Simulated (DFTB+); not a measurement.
## CH₅AlF (charge −1): geometry relaxation (part 1 of 2)

CH₅AlF, charge −1, SMILES [CH3][AlH2-][F], computed with GFN1-xTB, R-SCC, dispersion built in (DFTB+ 25.1).

The geometry comes from this level: GFN2-xTB.

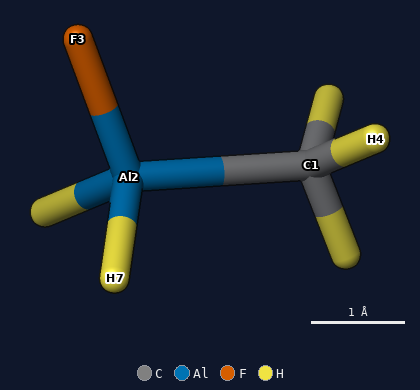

**Figure 1.** The structure as given in the input (stick view, seen at a tilt; atoms are numbered from 1 in the order of the input). Sticks mark near contacts.

## The input (dftb_in.hsd)
```
Geometry = xyzFormat {
  <<< "mol.xyz"
}

Driver = GeometryOptimisation {
  Optimiser = LBFGS {}
  MaxSteps = 100
  Convergence = {
    GradElem = 0.001
  }
  AppendGeometries = Yes
}

Hamiltonian = xTB {
  Method = "GFN1-xTB"
  Charge = -1
}

Analysis = {
  PrintForces = Yes
}

Options = {
  WriteResultsTag = Yes
}

InputVersion = 25.1
```

## File mol.xyz
```
8

C     -0.575050     0.862710    -0.276720
Al     0.520040    -0.795690     0.236950
F      1.350130    -0.544330     1.697650
H      0.017080     1.780430    -0.406020
H     -1.363150     1.127360     0.443400
H     -1.096970     0.721520    -1.233110
H      1.612240    -1.100940    -0.903200
H     -0.464320    -2.051050     0.441050
```

Command:
```bash
dftb+ > dftb.out
```

## What the program printed
```
|  DFTB+ development version (commit: a23bfb2)

Reading input file 'dftb_in.hsd'
Parser version: 14

--------------------------------------------------------------------------------

Processed input in HSD format written to 'dftb_pin.hsd'

Starting initialization...
--------------------------------------------------------------------------------
WARNING!
-> Dipole printed for a charged system : origin dependent quantity
OpenMP threads:              1
Chosen random seed:          541344289
Current stacksize:           unlimited
Mode:                        Geometry optimisation relaxation
Self consistent charges:     Yes
SCC-tolerance:                 0.100000E-04
Max. scc iterations:                    100
Shell resolved Hubbard:      Yes
Spin polarisation:           No
Nr. of up electrons:            10.000000
Nr. of down electrons:          10.000000
Periodic boundaries:         No
Electronic solver:           Relatively robust
Mixer:                       Broyden mixer
Mixing parameter:                  0.200000
Nr. of chrg. vec. in memory:            100
Max. SCC-cycles:                        100
Max. nr. of geometry steps:             100
tblite library version:      0.3.0
-> parametrization:          GFN1-xTB
-> repulsion:                Yes
-> dispersion:               Yes
-> halogen bonding:          Yes
-> electrostatics:           Yes
   -> isotropic:             Yes
   -> anisotropic:           No
   -> third-order:           Yes
Electronic temperature:              0.950045E-03 H      0.258520E-01 eV
Initial charges:             Set automatically (system chrg:  -0.100E+01)
Included shells:             C:  s, p
                            Al:  s, p, d
                             F:  s, p
                             H:  s, s2
Extra options:
                             Mulliken analysis
                             Force calculation
Force type                   original

--------------------------------------------------------------------------------

***  Geometry step: 0

 iSCC Total electronic   Diff electronic      SCC error
    1   -0.11585621E+02    0.00000000E+00    0.11424822E+01
    2   -0.11595134E+02   -0.11585621E+02    0.88427989E+00
    3   -0.11596092E+02   -0.95136780E-02    0.16896518E+00
    4   -0.11599533E+02   -0.95767802E-03    0.85527445E-01
    5   -0.11599959E+02   -0.34405956E-02    0.12162563E-01
    6   -0.11599974E+02   -0.42614476E-03    0.41952298E-02
    7   -0.11599974E+02   -0.15313717E-04    0.14068674E-02
    8   -0.11599975E+02   -0.43998720E-06    0.24452498E-03
    9   -0.11599975E+02   -0.20537460E-06    0.11946720E-03
   10   -0.11599975E+02   -0.56357745E-08    0.60001532E-04
   11   -0.11599975E+02    0.33342218E-11    0.71766997E-05

Total Energy:                      -11.5394535437 H         -314.0045 eV
Extrapolated to 0K:                -11.5394535437 H         -314.0045 eV
Total Mermin free energy:          -11.5394535437 H         -314.0045 eV
Force related energy:              -11.5394535437 H         -314.0045 eV

total energy  -1.1539454E+01 H       energy change -1.1539454E+01 H
gradient norm  2.0899573E-02 H/a0    max. gradient  1.5154637E-02 H/a0
step length    0.0000000E+00 a0      max. step      0.0000000E+00 a0

--------------------------------------------------------------------------------

***  Geometry step: 1

 iSCC Total electronic   Diff electronic      SCC error
    1   -0.11599634E+02    0.00000000E+00    0.42840854E-02
    2   -0.11599638E+02    0.34102053E-03    0.26834968E-02
    3   -0.11599640E+02   -0.39983833E-05    0.47810407E-03
    4   -0.11599640E+02   -0.23648398E-05    0.17342594E-03
    5   -0.11599640E+02   -0.15725890E-07    0.33231444E-04
    6   -0.11599640E+02   -0.13026007E-08    0.13685093E-04
    7   -0.11599640E+02   -0.73171691E-10    0.19571393E-05

Total Energy:                      -11.5398275575 H         -314.0147 eV
Extrapolated to 0K:                -11.5398275575 H         -314.0147 eV
Total Mermin free energy:          -11.5398275575 H         -314.0147 eV
Force related energy:              -11.5398275575 H         -314.0147 eV

total energy  -1.1539828E+01 H       energy change -3.7401382E-04 H
gradient norm  1.5104994E-02 H/a0    max. gradient  1.1318315E-02 H/a0
step length    2.0899573E-02 a0      max. step      1.5154637E-02 a0

--------------------------------------------------------------------------------

***  Geometry step: 2

 iSCC Total electronic   Diff electronic      SCC error
    1   -0.11598830E+02    0.00000000E+00    0.11344999E-01
    2   -0.11598856E+02    0.81007955E-03    0.69398993E-02
    3   -0.11598872E+02   -0.26166188E-04    0.12687115E-02
    4   -0.11598872E+02   -0.15833640E-04    0.35804038E-03
    5   -0.11598872E+02   -0.88166765E-07    0.15826961E-03
    6   -0.11598872E+02   -0.42259884E-08    0.33025830E-04
    7   -0.11598872E+02   -0.15836505E-08    0.41380605E-05

Total Energy:                      -11.5403027973 H         -314.0276 eV
Extrapolated to 0K:                -11.5403027973 H         -314.0276 eV
Total Mermin free energy:          -11.5403027973 H         -314.0276 eV
Force related energy:              -11.5403027973 H         -314.0276 eV

total energy  -1.1540303E+01 H       energy change -4.7523979E-04 H
gradient norm  5.2963289E-03 H/a0    max. gradient  2.3917224E-03 H/a0
step length    5.5706999E-02 a0      max. step      4.1697064E-02 a0

--------------------------------------------------------------------------------

***  Geometry step: 3

 iSCC Total electronic   Diff electronic      SCC error
    1   -0.11598908E+02    0.00000000E+00    0.22992966E-02
    2   -0.11598909E+02   -0.36240163E-04    0.14459653E-02
    3   -0.11598910E+02   -0.95033125E-06    0.27911032E-03
    4   -0.11598910E+02   -0.58006411E-06    0.46413644E-04
    5   -0.11598910E+02   -0.34372860E-08    0.11966405E-04
    6   -0.11598910E+02   -0.21441515E-09    0.37854159E-05

Total Energy:                      -11.5403434864 H         -314.0287 eV
Extrapolated to 0K:                -11.5403434864 H         -314.0287 eV
Total Mermin free energy:          -11.5403434864 H         -314.0287 eV
Force related energy:              -11.5403434864 H         -314.0287 eV

total energy  -1.1540343E+01 H       energy change -4.0689113E-05 H
gradient norm  4.7657485E-03 H/a0    max. gradient  2.7238900E-03 H/a0
step length    1.3253898E-02 a0      max. step      9.8016482E-03 a0

--------------------------------------------------------------------------------

***  Geometry step: 4

 iSCC Total electronic   Diff electronic      SCC error
    1   -0.11599151E+02    0.00000000E+00    0.23152441E-02
    2   -0.11599152E+02   -0.24105810E-03    0.15153263E-02
    3   -0.11599152E+02   -0.80771016E-06    0.48805143E-03
    4   -0.11599152E+02   -0.49605235E-06    0.80061720E-04
    5   -0.11599152E+02   -0.80136981E-08    0.77759215E-05

Total Energy:                      -11.5403927406 H         -314.0301 eV
Extrapolated to 0K:                -11.5403927406 H         -314.0301 eV
Total Mermin free energy:          -11.5403927406 H         -314.0301 eV
Force related energy:              -11.5403927406 H         -314.0301 eV

total energy  -1.1540393E+01 H       energy change -4.9254131E-05 H
gradient norm  4.8916224E-03 H/a0    max. gradient  3.3764839E-03 H/a0
step length    1.9049374E-02 a0      max. step      1.2049861E-02 a0

--------------------------------------------------------------------------------

***  Geometry step: 5

 iSCC Total electronic   Diff electronic      SCC error
    1   -0.11599538E+02    0.00000000E+00    0.17854708E-02
    2   -0.11599538E+02   -0.38559773E-03    0.12149806E-02
    3   -0.11599538E+02   -0.31483689E-06    0.49823071E-03
    4   -0.11599538E+02   -0.18707508E-06    0.73942950E-04
    5   -0.11599538E+02   -0.13577690E-07    0.55502923E-05

Total Energy:                      -11.5404548879 H         -314.0318 eV
Extrapolated to 0K:                -11.5404548879 H         -314.0318 eV
Total Mermin free energy:          -11.5404548879 H         -314.0318 eV
Force related energy:              -11.5404548879 H         -314.0318 eV

total energy  -1.1540455E+01 H       energy change -6.2147367E-05 H
gradient norm  5.5252691E-03 H/a0    max. gradient  3.3198726E-03 H/a0
step length    2.6910273E-02 a0      max. step      1.2959818E-02 a0

--------------------------------------------------------------------------------

***  Geometry step: 6

 iSCC Total electronic   Diff electronic      SCC error
    1   -0.11599959E+02    0.00000000E+00    0.11629774E-02
    2   -0.11599959E+02   -0.42035979E-03    0.93815049E-03
    3   -0.11599959E+02   -0.37806256E-07    0.35913890E-03
    4   -0.11599959E+02   -0.12170872E-07    0.39496768E-04
    5   -0.11599959E+02   -0.95340962E-08    0.30943285E-05

Total Energy:                      -11.5405335171 H         -314.0339 eV
Extrapolated to 0K:                -11.5405335171 H         -314.0339 eV
Total Mermin free energy:          -11.5405335171 H         -314.0339 eV
Force related energy:              -11.5405335171 H         -314.0339 eV

total energy  -1.1540534E+01 H       energy change -7.8629156E-05 H
gradient norm  5.6333159E-03 H/a0    max. gradient  2.1949449E-03 H/a0
step length    3.9616289E-02 a0      max. step      1.9462608E-02 a0

--------------------------------------------------------------------------------

***  Geometry step: 7

 iSCC Total electronic   Diff electronic      SCC error
    1   -0.11600066E+02    0.00000000E+00    0.17477978E-02
    2   -0.11600066E+02   -0.10698242E-03    0.12689493E-02
    3   -0.11600067E+02   -0.48356659E-06    0.45254179E-03
    4   -0.11600067E+02   -0.29634746E-06    0.47192970E-04
    5   -0.11600067E+02   -0.42973625E-09    0.65598424E-05

Total Energy:                      -11.5405886443 H         -314.0354 eV
Extrapolated to 0K:                -11.5405886443 H         -314.0354 eV
Total Mermin free energy:          -11.5405886443 H         -314.0354 eV
Force related energy:              -11.5405886443 H         -314.0354 eV

total energy  -1.1540589E+01 H       energy change -5.5127197E-05 H
gradient norm  4.1990808E-03 H/a0    max. gradient  1.6317702E-03 H/a0
step length    3.3259023E-02 a0      max. step      1.9210687E-02 a0

--------------------------------------------------------------------------------

***  Geometry step: 8

 iSCC Total electronic   Diff electronic      SCC error
    1   -0.11599889E+02    0.00000000E+00    0.19563564E-02
    2   -0.11599889E+02    0.17747938E-03    0.14169107E-02
    3   -0.11599890E+02   -0.42102037E-06    0.32818087E-03
    4   -0.11599890E+02   -0.25849623E-06    0.52009757E-04
    5   -0.11599890E+02   -0.51515663E-08    0.99612313E-05

Total Energy:                      -11.5406120305 H         -314.0360 eV
Extrapolated to 0K:                -11.5406120305 H         -314.0360 eV
Total Mermin free energy:          -11.5406120305 H         -314.0360 eV
Force related energy:              -11.5406120305 H         -314.0360 eV

total energy  -1.1540612E+01 H       energy change -2.3386209E-05 H
gradient norm  2.9265415E-03 H/a0    max. gradient  1.4695189E-03 H/a0
step length    1.4768261E-02 a0      max. step      8.5301758E-03 a0

--------------------------------------------------------------------------------

***  Geometry step: 9

 iSCC Total electronic   Diff electronic      SCC error
    1   -0.11599668E+02    0.00000000E+00    0.19828024E-02
    2   -0.11599668E+02    0.22153223E-03    0.14420415E-02
    3   -0.11599668E+02   -0.11591658E-06    0.31043018E-03
    4   -0.11599668E+02   -0.66058430E-07    0.30035100E-04
    5   -0.11599668E+02   -0.53458287E-08    0.73011529E-05

Total Energy:                      -11.5406253254 H         -314.0364 eV
Extrapolated to 0K:                -11.5406253254 H         -314.0364 eV
Total Mermin free energy:          -11.5406253254 H         -314.0364 eV
Force related energy:              -11.5406253254 H         -314.0364 eV

total energy  -1.1540625E+01 H       energy change -1.3294920E-05 H
gradient norm  2.7607245E-03 H/a0    max. gradient  1.4017274E-03 H/a0
step length    7.8430035E-03 a0      max. step      3.4458504E-03 a0

--------------------------------------------------------------------------------

***  Geometry step: 10

 iSCC Total electronic   Diff electronic      SCC error
    1   -0.11599397E+02    0.00000000E+00    0.26014840E-02
    2   -0.11599397E+02    0.27183823E-03    0.18745069E-02
    3   -0.11599397E+02   -0.85841437E-07    0.40838771E-03
    4   -0.11599397E+02   -0.41076193E-07    0.44749801E-04
    5   -0.11599397E+02   -0.74339237E-08    0.81720621E-05

Total Energy:                      -11.5406436781 H         -314.0369 eV
Extrapolated to 0K:                -11.5406436781 H         -314.0369 eV
Total Mermin free energy:          -11.5406436781 H         -314.0369 eV
Force related energy:              -11.5406436781 H         -314.0369 eV

total energy  -1.1540644E+01 H       energy change -1.8352666E-05 H
gradient norm  3.3943005E-03 H/a0    max. gradient  1.4796524E-03 H/a0
step length    1.2585172E-02 a0      max. step      6.6347117E-03 a0

--------------------------------------------------------------------------------

***  Geometry step: 11

 iSCC Total electronic   Diff electronic      SCC error
    1   -0.11599145E+02    0.00000000E+00    0.29077429E-02
    2   -0.11599145E+02    0.25157225E-03    0.20758350E-02
    3   -0.11599145E+02   -0.89444878E-07    0.47750577E-03
    4   -0.11599145E+02   -0.36831908E-07    0.57741388E-04
    5   -0.11599145E+02   -0.98067456E-08    0.73740089E-05

Total Energy:                      -11.5406716932 H         -314.0377 eV
Extrapolated to 0K:                -11.5406716932 H         -314.0377 eV
Total Mermin free energy:          -11.5406716932 H         -314.0377 eV
Force related energy:              -11.5406716932 H         -314.0377 eV

total energy  -1.1540672E+01 H       energy change -2.8015114E-05 H
gradient norm  4.3744729E-03 H/a0    max. gradient  2.0430804E-03 H/a0
step length    2.3680298E-02 a0      max. step      1.2695686E-02 a0

--------------------------------------------------------------------------------

***  Geometry step: 12

 iSCC Total electronic   Diff electronic      SCC error
    1   -0.11599069E+02    0.00000000E+00    0.18841817E-02
    2   -0.11599070E+02    0.75803425E-04    0.13298969E-02
    3   -0.11599070E+02   -0.10734870E-06    0.35163710E-03
    4   -0.11599070E+02   -0.57501865E-07    0.52812320E-04
    5   -0.11599070E+02   -0.78410913E-08    0.73405573E-05

Total Energy:                      -11.5407079894 H         -314.0386 eV
Extrapolated to 0K:                -11.5407079894 H         -314.0386 eV
Total Mermin free energy:          -11.5407079894 H         -314.0386 eV
Force related energy:              -11.5407079894 H         -314.0386 eV

total energy  -1.1540708E+01 H       energy change -3.6296186E-05 H
gradient norm  4.7070247E-03 H/a0    max. gradient  2.2948298E-03 H/a0
step length    3.7368505E-02 a0      max. step      1.9493780E-02 a0

--------------------------------------------------------------------------------

***  Geometry step: 13

 iSCC Total electronic   Diff electronic      SCC error
    1   -0.11599285E+02    0.00000000E+00    0.18976618E-02
    2   -0.11599285E+02   -0.21495820E-03    0.14152427E-02
    3   -0.11599285E+02   -0.11994888E-06    0.23137865E-03
    4   -0.11599285E+02   -0.78502334E-07    0.52531634E-04
    5   -0.11599285E+02   -0.53475624E-08    0.62890082E-05

Total Energy:                      -11.5407408738 H         -314.0395 eV
Extrapolated to 0K:                -11.5407408738 H         -314.0395 eV
Total Mermin free energy:          -11.5407408738 H         -314.0395 eV
Force related energy:              -11.5407408738 H         -314.0395 eV

total energy  -1.1540741E+01 H       energy change -3.2884434E-05 H
gradient norm  3.8545503E-03 H/a0    max. gradient  1.9702835E-03 H/a0
step length    3.9000365E-02 a0      max. step      1.9547332E-02 a0

--------------------------------------------------------------------------------

***  Geometry step: 14

 iSCC Total electronic   Diff electronic      SCC error
    1   -0.11599615E+02    0.00000000E+00    0.24403334E-02
    2   -0.11599615E+02   -0.32988791E-03    0.17358605E-02
    3   -0.11599615E+02   -0.99119257E-07    0.34297456E-03
    4   -0.11599615E+02   -0.52306424E-07    0.50346315E-04
    5   -0.11599615E+02   -0.73361068E-08    0.78657261E-05
```

Time and hardware: the DFTB+ run behind this (8 atoms in its input) took 0.12 s on one thread of Intel Xeon 6975P-C (Granite Rapids). The host was shared with other jobs, which can slow a run.
